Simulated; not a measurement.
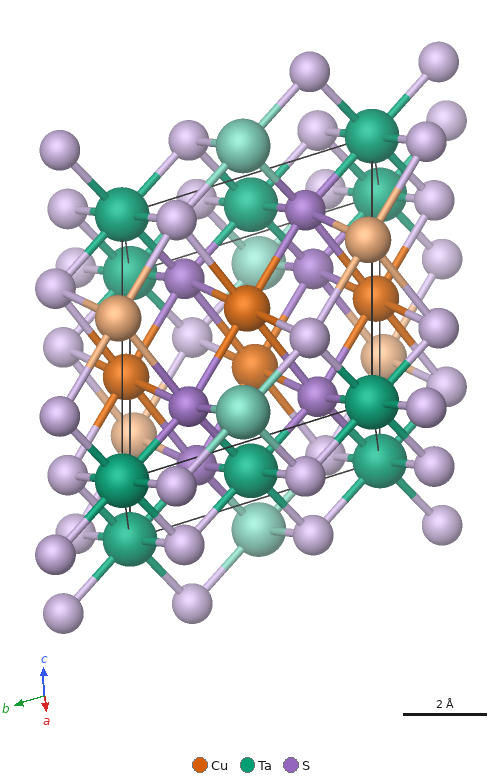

**Figure 1.** The input geometry (ball-and-stick view of the reduced cell, seen at an oblique angle; neighbours outside the cell are drawn fainter). An atom can appear more than once, as a periodic image.

# Single-point calculation of TaCuS$_{2}$ (part 1 of 2)

System: TaCuS$_{2}$ (R-3m, 8 atoms in the cell).
Method: DFT LDA+U, scalar-relativistic, plane waves, PAW, Ueff = 1 eV on Ta atom 2 d; Ueff = 1 eV on Ta atom 6 d, spin-polarised.

The structure was built on a prototype by a generator; it need not be a known phase. It belongs to a series of runs on one base structure; here: antiferromagnetic start, free. Figures and captions count atoms from 1; the log counts them from 0 in places.

### Input file
```yaml
crystal:
  lattice:
    - [1.83799371, 1.06116616, 6.67261853]
    - [-1.83799371, -1.06116616, 13.34523706]
    - [0.0, -4.24466464, 13.34523706]
  atoms:
    - { symbol: Cu, position: [0.5, 0.5, 0.0] }
    - { symbol: Ta, position: [0.0, 0.0, 0.0], spin: 2.0 }
    - { symbol: S, position: [0.2667, 0.2667, 0.0] }
    - { symbol: S, position: [0.7333, 0.7333, 0.0] }
    - { symbol: Cu, position: [0.5, 0.5, 0.5] }
    - { symbol: Ta, position: [0.0, 0.0, 0.5], spin: -2.0 }
    - { symbol: S, position: [0.2667, 0.2667, 0.5] }
    - { symbol: S, position: [0.7333, 0.7333, 0.5] }
basis:
  ecutwfc: 420
  ecutrho_ratio: 4
kpoints:
  mp_grid: { grid: [6, 6, 6] }
hamiltonian:
  xc: lda
  hubbard:
    sites:
      - { site: 1, l: d, u_eff: 1.0, starting_ns: [{ spin: up, occupation_matrix: s1up }, { spin: down, occupation_matrix: s1down }] }
      - { site: 5, l: d, u_eff: 1.0, starting_ns: [{ spin: up, occupation_matrix: s5up }, { spin: down, occupation_matrix: s5down }] }
    occupation_matrices:
      s1up:
        matrix:
          - [0.02116, -0.02659, -0.0152, -0.00635, -0.0112]
          - [-0.02659, 0.81354, 0.02164, -0.01915, 0.35016]
          - [-0.0152, 0.02164, 0.78968, 0.37113, -0.01875]
          - [-0.00635, -0.01915, 0.37113, 0.20006, -0.02212]
          - [-0.0112, 0.35016, -0.01875, -0.02212, 0.17556]
      s1down:
        matrix:
          - [0.02, 0.0, 0.0, 0.0, 0.0]
          - [0.0, 0.02, 0.0, 0.0, 0.0]
          - [0.0, 0.0, 0.02, 0.0, 0.0]
          - [0.0, 0.0, 0.0, 0.02, 0.0]
          - [0.0, 0.0, 0.0, 0.0, 0.02]
      s5up:
        matrix:
          - [0.02, 0.0, 0.0, 0.0, 0.0]
          - [0.0, 0.02, 0.0, 0.0, 0.0]
          - [0.0, 0.0, 0.02, 0.0, 0.0]
          - [0.0, 0.0, 0.0, 0.02, 0.0]
          - [0.0, 0.0, 0.0, 0.0, 0.02]
      s5down:
        matrix:
          - [0.02116, -0.02659, -0.0152, -0.00635, -0.0112]
          - [-0.02659, 0.81354, 0.02164, -0.01915, 0.35016]
          - [-0.0152, 0.02164, 0.78968, 0.37113, -0.01875]
          - [-0.00635, -0.01915, 0.37113, 0.20006, -0.02212]
          - [-0.0112, 0.35016, -0.01875, -0.02212, 0.17556]
    ns_hold: { iters: 8 }
scf:
  occupations: { method: gaussian, width: 0.05 }
  lower_state_search: "off"
  max_iter: 150
output:
  forces: true
  stress: true
  eigenvalues: true
  populations: true
  hubbard: { sites: [{ site: 1, l: d }, { site: 5, l: d }] }
  write_density: true
  write_potential: true
  elf: true
  volumetric_format: npy
magnetization:
  spin_polarized: true
```

Launched with:
```bash
dft run input.yaml --threads 4 --pin off --max-ram 6144MiB --backend cpu --events-out ev --progress --plain --runs-dir out
```

### What the program printed
```
Warning: crystal.symmetry: narrowed to the stabiliser of the occupation matrices — unitary ops 4 → 2, anti-unitary 4 → 2; lowered by the specified shells (site 1, l: d), (site 5, l: d); largest admitted image defect 4.4e-16, smallest excluded 8.5e-4 — at a rounding scale rather than a splitting's, so precision (not physics) most likely lowered the group: (i) a fixed point transcribed at too few decimals — re-emit the block at full precision (to 7 decimals or more, rounded to nearest) from a symmetrised source (a converged report's `n_mat` / `n_mat_spinor`) (of a frozen-density pass: in the run whose state it reads); (ii) an ideal-frame block (an integer orbital projector, an idealised texture) on a cell whose axes stand turned off the Cartesian frame, by the skew part of `crystal.lattice` components quoted to fewer than ~8 significant digits (a pasted vc-relax cell, a converted CIF) or by a rigid turn of the whole cell — no re-emission of the block helps: idealise the lattice (type its vectors, and each `position_ang` with them, on the ideal axes at full precision, or, with the positions in fractional coordinates, give it by lengths and angles where the standard orientation, in which the cell is then laid, is the block's frame; more digits alone cure only the first) (of a frozen-density pass: in the run whose state it reads); (iii) or the lowering is deliberate and this small, and then it is physics — the group the occupation matrices admit
Cu: projections on atomic orbitals take those of the free atom [Ne] 3s2 3p6 3d10 4s1, of charge +0.00 (hamiltonian.pseudopotentials.projection_atoms); the dataset's partial waves leave at most 2.0e-6 of an orbital's norm unspanned inside its sphere
Ta: projections on atomic orbitals take those of the free atom [Kr 4d10 4f14] 5s2 5p6 5d3 6s2, of charge +0.00 (hamiltonian.pseudopotentials.projection_atoms); the dataset's partial waves leave at most 6.0e-5 of an orbital's norm unspanned inside its sphere
S: projections on atomic orbitals take those of the free atom [Ne] 3s2 3p4, of charge +0.00 (hamiltonian.pseudopotentials.projection_atoms); the dataset's partial waves leave at most 1.6e-7 of an orbital's norm unspanned inside its sphere
Engine: dft, x86_64-unknown-linux-gnu
Pseudopotentials: kind: paw
Pseudopotential: Cu, paw, valence charge 19, recommended cutoff 420 eV (normal), Cu.paw
Pseudopotential: Ta, paw, valence charge 13, recommended cutoff 420 eV (normal), Ta.paw
Pseudopotential: S, paw, valence charge 6, recommended cutoff 420 eV (normal), S.paw
Functional definition: SPW92
  exchange = slater_x
  correlation = pw_c
Crystal: 8 atoms, lattice volume = 156.173 Å³
Basis set: ecut = 420 eV, 3061 PW (Γ)
Bands: 56, of which v1, the nominal top of the filled ones, is band 44 counted from 1 (43 counted from 0)
Symmetry: 2 space group operations
k-points: 112 of 216
Non-local potential: Cu, projectors of the file, l = 0: 3, l = 1: 2, l = 2: 3, l = 3: 1
Non-local potential: Ta, projectors of the file, l = 0: 3, l = 1: 2, l = 2: 2, l = 3: 1
Non-local potential: S, projectors of the file, l = 0: 2, l = 1: 2, l = 2: 2
PAW form: soft (Blöchl's): semilocal exchange-correlation on the pseudo side does not see the compensation charge
PAW frozen core: Cu, regenerated for the run's functional, and the local potential with it (the file was generated under x = pbe(κ = 0.804, μ = 0.2195149727645171), c = pbe(β = 0.06672455060314922))
PAW frozen core: Ta, regenerated for the run's functional, and the local potential with it (the file was generated under x = pbe(κ = 0.804, μ = 0.2195149727645171), c = pbe(β = 0.06672455060314922))
PAW frozen core: S, regenerated for the run's functional, and the local potential with it (the file was generated under x = pbe(κ = 0.804, μ = 0.2195149727645171), c = pbe(β = 0.06672455060314922))
PAW one-centre angular grid: Cu, 590 points (default); XC on 64 Gauss nodes
PAW one-centre angular grid: Ta, 590 points (default); XC on 64 Gauss nodes
PAW one-centre angular grid: S, 110 points (default); XC on 64 Gauss nodes
Initial density: superposition of atomic densities (chi_scale 0.1, normalization cell, long waves kept (reshape's long-wave potential 0.12 eV rms))
Starting moments: Σ|m| = 4 μB on 2 of 8 sites
Initial wavefunctions: pseudopotential atomic-orbital guess
Functional: x = slater, c = lda
SCF iter   1: F=—  HF=-35965.031966 eV  |F-HF|=—  |Δ(HF+E_count)|=         —  Δρ=2.69e-1 (↑2.69e-1 ↓2.69e-1)  dr2=6.65e2  dr2_m=1.83e0  M=0.000 μB ∫|m|=1.373 μB  β_m=0.30  ethr=3.10e-3  ⟨swp⟩=6.5  Hψ=23752  notcnv=0
preconditioner: auto → Kerker (q_TF=auto, 2.480 Å⁻¹)  [metal: Δε(μ)=0.002 eV  Ē_g=6.611 eV  σ=0.050 eV  W_gap=0.02  n_scr=38 (ndim 8)  ℏωp=22.2 eV  f_vac=0.000  D(μ)=37.69/eV (n_scr^D=770)]
spin=Collinear: Kerker preconditioning applied to the charge; magnetization (m = ρ↑ − ρ↓) channel mixes plain (no charge-response kernel on spin).
SCF iter   2: F=—  HF=-35983.601400 eV  |F-HF|=—  |Δ(HF+E_count)|=    1.86e1  Δρ=1.46e-1 (↑1.46e-1 ↓1.46e-1)  dr2=7.55e1  dr2_m=9.97e-1  M=0.000 μB ∫|m|=1.188 μB  β_m=0.30  ethr=3.10e-3  ⟨swp⟩=4.0  Hψ=17515  notcnv=0  defer=262
SCF iter   3: F=—  HF=-35956.566880 eV  |F-HF|=—  |Δ(HF+E_count)|=    2.70e1  Δρ=7.55e-2 (↑7.55e-2 ↓7.55e-2)  dr2=2.02e1  dr2_m=4.20e-1  M=0.000 μB ∫|m|=1.446 μB  β_m=0.30  ethr=3.10e-3  ⟨swp⟩=3.0  Hψ=16135  notcnv=0  defer=592
SCF iter   4: F=—  HF=-35954.665271 eV  |F-HF|=—  |Δ(HF+E_count)|=    1.90e0  Δρ=6.09e-2 (↑6.09e-2 ↓6.09e-2)  dr2=2.00e1  dr2_m=1.57e-1  M=0.000 μB ∫|m|=1.940 μB  β_m=0.30  ethr=3.10e-3  ⟨swp⟩=3.8  Hψ=15327  notcnv=0  defer=586
SCF iter   5: F=—  HF=-35952.787997 eV  |F-HF|=—  |Δ(HF+E_count)|=    1.88e0  Δρ=3.27e-2 (↑3.27e-2 ↓3.27e-2)  dr2=4.28e0  dr2_m=1.11e-1  M=0.000 μB ∫|m|=1.569 μB  β_m=0.30  ethr=3.10e-3  ⟨swp⟩=3.1  Hψ=14593  notcnv=0  defer=548
SCF iter   6: F=—  HF=-35952.519343 eV  |F-HF|=—  |Δ(HF+E_count)|=   2.69e-1  Δρ=2.34e-2 (↑2.34e-2 ↓2.34e-2)  dr2=2.55e0  dr2_m=5.53e-2  M=0.000 μB ∫|m|=1.564 μB  β_m=0.30  ethr=3.10e-3  ⟨swp⟩=1.0  Hψ=7291  notcnv=0  defer=548
SCF iter   7: F=—  HF=-35952.205669 eV  |F-HF|=—  |Δ(HF+E_count)|=   3.14e-1  Δρ=1.57e-2 (↑1.57e-2 ↓1.57e-2)  dr2=1.28e0  dr2_m=2.81e-2  M=0.000 μB ∫|m|=1.560 μB  β_m=0.30  ethr=2.89e-3  ⟨swp⟩=1.0  Hψ=6097  notcnv=0  defer=548
Mixer restart at iter 7: flushing history
spin-set hold released at iteration 7 (site moments contracting): the magnetisation degrees of freedom join the quasi-Newton model from the next iteration; the mixer history was flushed
SCF iter   8: F=—  HF=-35951.972927 eV  |F-HF|=—  |Δ(HF+E_count)|=   2.33e-1  Δρ=4.00e-3 (↑4.00e-3 ↓4.00e-3)  dr2=4.34e-2  dr2_m=1.26e-2  M=0.000 μB ∫|m|=1.595 μB  β_m=0.29  ethr=1.46e-3  ⟨swp⟩=2.0  Hψ=9059  notcnv=0  defer=562
SCF iter   9: F=—  HF=-35951.963660 eV  |F-HF|=—  |Δ(HF+E_count)|=   9.27e-3  Δρ=2.90e-3 (↑2.90e-3 ↓2.90e-3)  dr2=3.71e-2  dr2_m=6.77e-3  M=0.000 μB ∫|m|=1.595 μB  β_m=0.29  ethr=4.93e-5  ⟨swp⟩=2.0  Hψ=7820  notcnv=0  defer=562
Mixer restart at iter 9: flushing history
SCF iter  10: F=—  HF=-35952.174729 eV  |F-HF|=—  |Δ(HF+E_count)|=         —  Δρ=2.76e-3 (↑2.76e-3 ↓2.76e-3)  dr2=2.91e-2  dr2_m=6.35e-3  M=0.000 μB ∫|m|=1.550 μB  β_m=0.29  ethr=4.22e-5  ⟨swp⟩=1.7  Hψ=5834  notcnv=0  defer=562
SCF iter  11: F=—  HF=-35952.608322 eV  |F-HF|=—  |Δ(HF+E_count)|=   4.34e-1  Δρ=2.85e-3 (↑2.85e-3 ↓2.85e-3)  dr2=1.68e-2  dr2_m=7.37e-3  M=0.000 μB ∫|m|=1.433 μB  β_m=0.20  ethr=3.31e-5  ⟨swp⟩=2.4  Hψ=8242  notcnv=0  defer=562
SCF iter  12: F=—  HF=-35952.891170 eV  |F-HF|=—  |Δ(HF+E_count)|=   2.83e-1  Δρ=2.77e-3 (↑2.77e-3 ↓2.77e-3)  dr2=1.08e-2  dr2_m=7.78e-3  M=0.000 μB ∫|m|=1.281 μB  β_m=0.39  ethr=1.91e-5  ⟨swp⟩=2.4  Hψ=8546  notcnv=0  defer=562
SCF iter  13: F=—  HF=-35953.105807 eV  |F-HF|=—  |Δ(HF+E_count)|=   2.15e-1  Δρ=2.46e-3 (↑2.46e-3 ↓2.46e-3)  dr2=6.79e-3  dr2_m=5.14e-3  M=0.000 μB ∫|m|=1.020 μB  β_m=0.70  ethr=1.23e-5  ⟨swp⟩=2.5  Hψ=9791  notcnv=0  defer=563
SCF iter  14: F=—  HF=-35953.208814 eV  |F-HF|=—  |Δ(HF+E_count)|=   1.03e-1  Δρ=2.17e-3 (↑2.17e-3 ↓2.17e-3)  dr2=1.24e-2  dr2_m=1.80e-3  M=0.000 μB ∫|m|=0.583 μB  β_m=0.61  ethr=7.72e-6  ⟨swp⟩=2.3  Hψ=13063  notcnv=0  defer=578
SCF iter  15: F=—  HF=-35953.209932 eV  |F-HF|=—  |Δ(HF+E_count)|=   1.12e-3  Δρ=9.46e-4 (↑9.46e-4 ↓9.46e-4)  dr2=4.26e-4  dr2_m=1.04e-3  M=0.000 μB ∫|m|=0.478 μB  β_m=0.81  ethr=7.72e-6  ⟨swp⟩=2.0  Hψ=10570  notcnv=0  defer=581
SCF iter  16: F=—  HF=-35953.214846 eV  |F-HF|=—  |Δ(HF+E_count)|=   4.91e-3  Δρ=5.39e-4 (↑5.39e-4 ↓5.39e-4)  dr2=3.12e-4  dr2_m=3.29e-4  M=0.000 μB ∫|m|=0.275 μB  β_m=0.90  ethr=4.84e-7  ⟨swp⟩=2.9  Hψ=11176  notcnv=0  defer=581
SCF iter  17: F=—  HF=-35953.216550 eV  |F-HF|=—  |Δ(HF+E_count)|=   1.70e-3  Δρ=2.98e-4 (↑2.98e-4 ↓2.98e-4)  dr2=1.86e-4  dr2_m=7.67e-5  M=0.000 μB ∫|m|=0.125 μB  β_m=0.95  ethr=3.55e-7  ⟨swp⟩=2.8  Hψ=10810  notcnv=0  defer=581
SCF iter  18: F=—  HF=-35953.216977 eV  |F-HF|=—  |Δ(HF+E_count)|=   4.26e-4  Δρ=1.53e-4 (↑1.53e-4 ↓1.53e-4)  dr2=5.05e-5  dr2_m=1.43e-5  M=0.000 μB ∫|m|=0.047 μB  β_m=0.91  ethr=2.12e-7  ⟨swp⟩=2.1  Hψ=10417  notcnv=0  defer=581
SCF iter  19: F=—  HF=-35953.216867 eV  |F-HF|=—  |Δ(HF+E_count)|=   1.10e-4  Δρ=6.89e-5 (↑6.89e-5 ↓6.89e-5)  dr2=1.28e-5  dr2_m=2.41e-6  M=0.000 μB ∫|m|=0.013 μB  β_m=0.95  ethr=5.74e-8  ⟨swp⟩=2.0  Hψ=10838  notcnv=0  defer=581
SCF iter  20: F=—  HF=-35953.216875 eV  |F-HF|=—  |Δ(HF+E_count)|=   8.55e-6  Δρ=2.03e-5 (↑2.03e-5 ↓2.03e-5)  dr2=1.19e-6  dr2_m=3.84e-7  M=0.000 μB ∫|m|=0.006 μB  β_m=0.88  ethr=1.45e-8  ⟨swp⟩=2.0  Hψ=9141  notcnv=0  defer=581
SCF iter  21: F=—  HF=-35953.216877 eV  |F-HF|=—  |Δ(HF+E_count)|=   1.37e-6  Δρ=1.14e-5 (↑1.14e-5 ↓1.14e-5)  dr2=4.77e-7  dr2_m=4.99e-8  M=0.000 μB ∫|m|=0.001 μB  β_m=0.94  ethr=1.35e-9  ⟨swp⟩=2.1  Hψ=10448  notcnv=0  defer=581
iter 22 did not close the SCF: its close was put off for a magnetic moment that had not settled (scf_convergence_deferred on its scf_iter line)
SCF iter  22: F=-35953.216877 eV  HF=-35953.216877 eV  |F-HF|=1.59e-9  |Δ(HF+E_count)|=   1.50e-7  Δρ=3.02e-6 (↑3.02e-6 ↓3.02e-6)  dr2=2.01e-8  dr2_m=6.86e-9  M=0.000 μB ∫|m|=0.000 μB  β_m=0.97  ethr=1.14e-10  ⟨swp⟩=14.4  Hψ=44815  notcnv=0
iter 23 did not close the SCF: its close was put off for a magnetic moment that had not settled (scf_convergence_deferred on its scf_iter line)
SCF iter  23: F=-35953.216877 eV  HF=-35953.216877 eV  |F-HF|=3.35e-10  |Δ(HF+E_count)|=   2.07e-8  Δρ=6.07e-7 (↑6.07e-7 ↓6.07e-7)  dr2=5.21e-10  dr2_m=3.93e-10  M=0.000 μB ∫|m|=0.000 μB  β_m=0.99  ethr=2.28e-11  ⟨swp⟩=5.7  Hψ=34301  notcnv=0
SCF iter  24: F=-35953.216877 eV  HF=-35953.216877 eV  |F-HF|=5.09e-11  |Δ(HF+E_count)|=   1.18e-9  Δρ=1.54e-7 (↑1.54e-7 ↓1.54e-7)  dr2=2.70e-11  dr2_m=2.77e-11  M=0.000 μB ∫|m|=0.000 μB  ethr=1.00e-12  ⟨swp⟩=4.6  Hψ=30450  notcnv=0
WARN: the starting moments were not kept: the SCF closed with an absolute magnetisation of 1.6e-5 μB, where they sum to 4 μB in size (2 sites). That is at most 0.1 of that sum. Measured as dr2_m measures the in/out step, that magnetisation stands 2.3e-11 eV from none, at or under the dr2_threshold of 1.0e-7 eV: it is no larger than a step whose dr2_m would equal this threshold. The system may hold no moment; this SCF shows only that its start led to no more than that. To try another start: raise the starting moments (crystal.atoms[].spin, magnetization.per_species, magnetization.initial_magnetization, or on a non-collinear deck that types none of these the spinor_matrix: blocks that start its atoms; where the total moment is fixed, keep their sum and leave initial_magnetization as it is; typed ones take the place of any that the run laid by itself, positive ones on a crystal's lanthanoids without a Hubbard term where scf.initial_density.shell_occupations: [] is typed) or, if the notice of its spin-set hold's release reads "site moments contracting" or "site moments show no strong build", lengthen the hold (scf.mixing.spin_hold: { on: { confirm: 4 } }). Each may lead to a state that holds a moment. A second SCF, from the converged charge density, with the starting moments and any scf.initial_density.shell_occupations laid on it anew, would have followed, and was not run: the deck does not ask for one (magnetization.retry_lost_moments is false, the default). To let it run, set magnetization.retry_lost_moments: true and run the deck again, where that key's refused combinations let it; where memory then withholds it, that run's warning says so.
WARN: hamiltonian.hubbard: on 2 of 4 specified blocks the occupation matrix of this SCF's result fails the test of the specified filling. At site 1 ↑ (sites count from 0 in the list of atoms of the cell that this SCF solves) the least filled combination of the orbitals specified full has occupation 0.422, and the fullest combination of the orbitals specified empty has occupation 0.364; the filling counts as kept where the first is at least 0.75 and exceeds the second by more than 0.25. The same holds at site 5 ↓. The state of this SCF's result may not hold the specified filling, though these bounds can also misjudge a state that does. This warning does not say which state is lower in energy, or whether the specified filling is a self-consistent state at all; see hamiltonian.hubbard.sites[].starting_ns, Limitations, and scf.initial_density.shell_occupations in the input reference
SCF 1 converged in 24 iterations: F = -35953.216877 eV  dr2 = 2.70e-11
  greatest PAW one-centre occupation: 1.000 electrons in one spin orbital (limit 2), on the Cu atom at site 4 (counted from 0), in its partial waves of l = 1
```

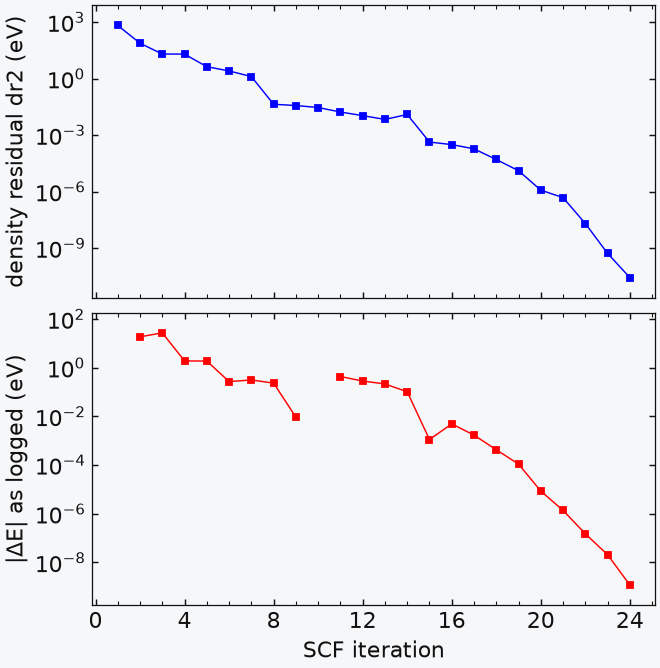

**Figure 2.** Convergence of the self-consistent field: density residual dr2 and size of the energy change against the SCF iteration. The residual falls almost steadily, with no more than small rises.

The run behind this (8 atoms in its input) needed 17 s of wall time on 4 threads of AMD EPYC 9R45 (Zen 5), with a peak memory of 2.1 GiB. The host was shared, so the time is rough. The program was a development build.
